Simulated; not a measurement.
# Where Na sits on Al(100)

Na atoms on one face of an Al(100) slab of four planes, one for every four atoms of the outermost plane. The atoms were relaxed with PBE. Deeper planes are drawn paler.

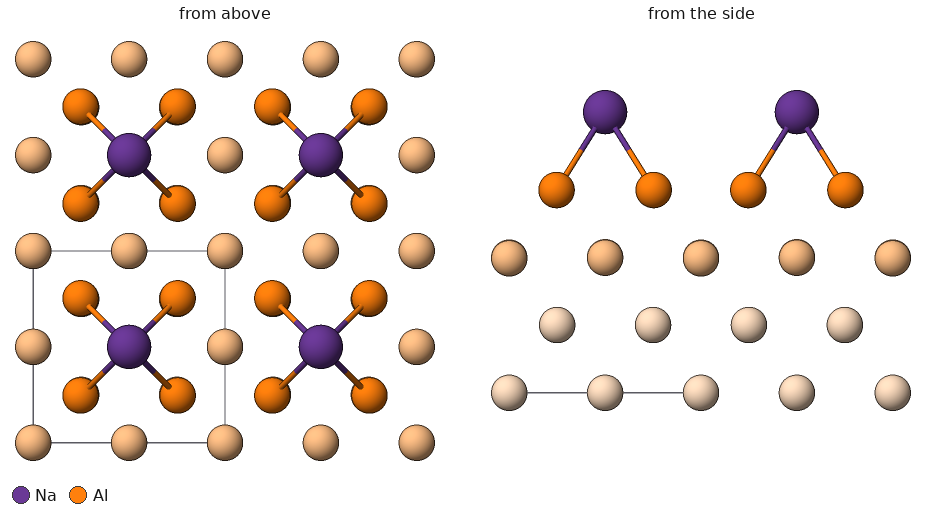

Each Na sits in a hollow between four atoms, 2.33 Å above the outermost plane of Al, with Na–Al distances of 3.10 Å. Whether another site would be lower in energy isn't told by this run.

Measured cost: 2.2 min on 2 threads of Arm Neoverse N1, shared host (relaxation of atoms and DOS, PBE, NaAl16, 17 atoms, k-mesh 6×6×1, cutoff 420 eV).
